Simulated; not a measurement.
# Transmission over the surface Brillouin zone: Σ3(111) grain boundary in bcc W with Si (substitutional)

Electrons pass Σ3(111) grain boundary in bcc W with Si (substitutional) along the stacking direction (PBE). Each point is one wave vector in the plane, which is kept on the way through; one spin is counted, at the Fermi level. The mesh has 16 × 16 points. Spin–orbit coupling is left out. The cell repeats in the plane, so there is one such atom to every 17 Å².

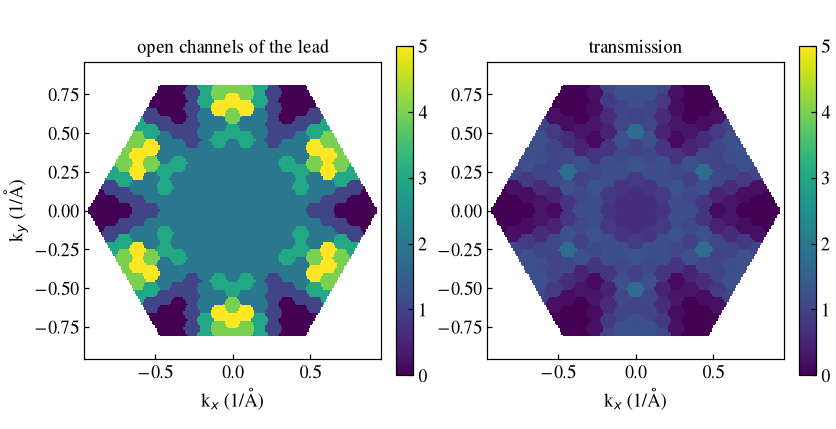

Averaged over the zone the lead offers 2.12 channels a cell and 0.75 passes, 35 %. Over 12 % of the zone the lead has no channel at this energy, so nothing can pass there.

Values given without a source come from calculations.

Run time: 8 min on 4 threads of Arm Neoverse V1, shared host (SCF and transmission, PBE, SiW46, 47 atoms, k-mesh 7×7×1, cutoff 420 eV).
